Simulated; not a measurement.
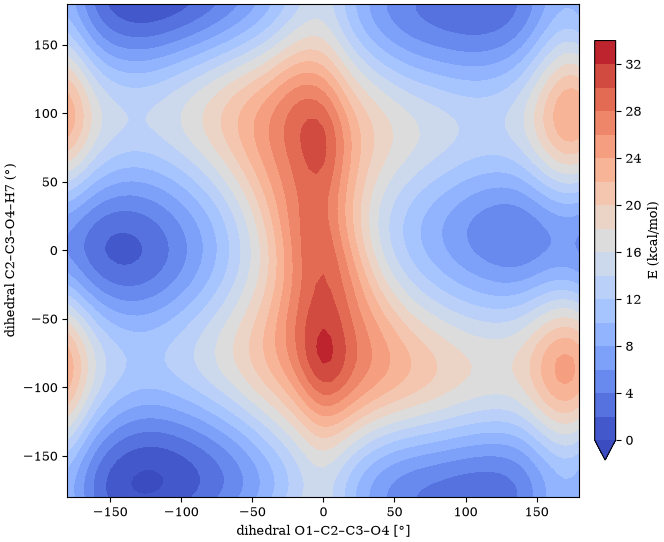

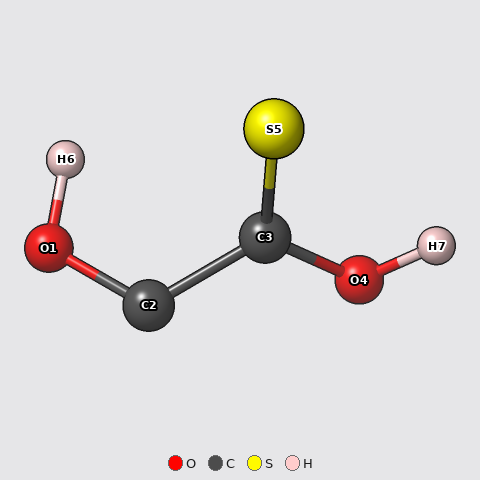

Energy landscape of C₂H₂O₂S. 
- Coordinates scanned: (1) dihedral O1–C2–C3–O4; (2) dihedral C2–C3–O4–H7.
- Nothing is relaxed (all other coordinates rigid).
- Grid: 18 × 18 points.
- Energies are in kcal/mol, from the lowest grid point.
- These are results of RKS r2SCAN-D4/def2-SVP, not measurements.

Drawn: filled contours. Between grid points the surface is interpolated. The second picture is the structure at the lowest point.

Where are the wells?

The lowest grid point is at dihedral O1–C2–C3–O4 = −120°, dihedral C2–C3–O4–H7 = −160°. There are further wells near dihedral O1–C2–C3–O4 = −140°, dihedral C2–C3–O4–H7 = 0° (1.5 kcal/mol above the lowest at that grid point); dihedral O1–C2–C3–O4 = 100°, dihedral C2–C3–O4–H7 = −180° (2.5 kcal/mol above the lowest at that grid point); dihedral O1–C2–C3–O4 = 140°, dihedral C2–C3–O4–H7 = 0° (4.6 kcal/mol above the lowest at that grid point). The highest grid point, dihedral O1–C2–C3–O4 = 0°, dihedral C2–C3–O4–H7 = −80°, lies 32.2 kcal/mol above the lowest. On the interpolated surface the easiest way out of the lowest well to the well at about dihedral O1–C2–C3–O4 = 110°, dihedral C2–C3–O4–H7 = −180° passes a barrier of about 10 kcal/mol, counted from the interpolated bottom of the well. Round the minimum the two coordinates are weakly coupled (coupling −0.11 in units of the two stiffnesses).

The values on the grid:

| dihedral C2–C3–O4–H7 ↓, dihedral O1–C2–C3–O4 → | −160 | −120 | −80 | −40 | 0 | 40 | 80 | 120 | 160 |
| --- | --- | --- | --- | --- | --- | --- | --- | --- | --- |
| 160 | 6.1 | 3.1 | 6.6 | 12.2 | 16.9 | 7.9 | 4.2 | 3.9 | 10.8 |
| 120 | 14.7 | 12.0 | 16.3 | 22.1 | 25.1 | 15.4 | 11.5 | 10.9 | 19.3 |
| 80 | 15.9 | 13.3 | 18.0 | 25.5 | 30.4 | 19.2 | 14.9 | 13.1 | 20.1 |
| 40 | 7.6 | 6.6 | 12.0 | 22.3 | 28.7 | 16.4 | 10.3 | 7.0 | 10.5 |
| 0 | 2.7 | 2.6 | 8.9 | 19.4 | 29.6 | 16.3 | 8.8 | 4.8 | 6.2 |
| −40 | 9.0 | 7.0 | 12.3 | 21.0 | 30.9 | 21.6 | 14.3 | 11.4 | 14.7 |
| −80 | 15.8 | 11.6 | 15.3 | 22.1 | 32.2 | 25.0 | 19.9 | 17.4 | 23.3 |
| −120 | 11.3 | 6.5 | 9.4 | 15.8 | 24.2 | 18.5 | 15.2 | 13.0 | 18.6 |
| −160 | 4.1 | 0.0 | 2.9 | 9.1 | 15.8 | 8.3 | 5.2 | 4.2 | 9.6 |

The table holds every second grid line.

The input of one point:

```yaml
crystal:
  periodic: [false, false, false]
  atoms:
    - { symbol: O, position_ang: [-1.42996, 0.547468, 1.178856] }
    - { symbol: C, position_ang: [-0.180988, 0.730812, 0.903646] }
    - { symbol: C, position_ang: [0.401185, 0.026839, -0.210293] }
    - { symbol: O, position_ang: [1.418277, -0.78731, 0.056113] }
    - { symbol: S, position_ang: [-0.10968, 0.504373, -1.712631] }
    - { symbol: H, position_ang: [-1.859877, -0.103404, 0.568455] }
    - { symbol: H, position_ang: [1.897798, -0.929355, -0.781104] }
basis:
  gaussian: { orbitals: def2-SVP }
hamiltonian:
  xc: r2scan
  dispersion: d4
output:
  forces: true
```

Time for the 324 points that were run: 31 min on 1 thread of Arm Neoverse V1, with other jobs on the host.
